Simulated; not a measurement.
# Layer-resolved density of states of S/Zr(0001)

The density of states of S/Zr(0001), projected onto the atoms of each layer (PBE, 6 × 6 k-points in the plane). Symbols along the top name the layers, the dashed line is the Fermi level. The brightest or darkest 1 % of values share one colour.

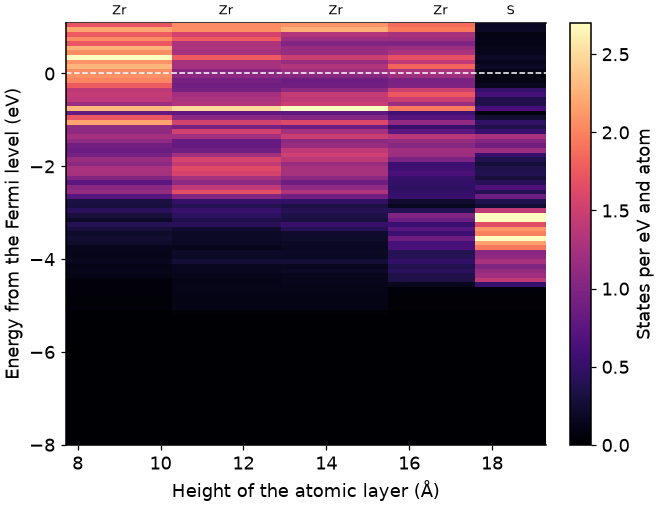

The filled S states in this window gather around −3.4 eV: 61 % of them lie within 0.75 eV of it. Within 1 eV of the Fermi level the Zr layer at 9.0 Å has the most states, 1.88 per eV and atom, and the S layer at 18.4 Å the fewest, 0.23. There is one S atom to 18.1 Å² of surface. S sits on the upper face alone, in fcc hollows; whether it would rather sit elsewhere isn't told here. The lower face is bare. Only some of the empty bands were computed, so the map stops below the last of them and may lack states near its top.

Cost of the run (relaxation of atoms and DOS, PBE, Zr8S, 18 atoms, k-mesh 6×6×1, cutoff 420 eV): 6.6 min of wall time on 4 threads of Arm Neoverse V1, shared host.
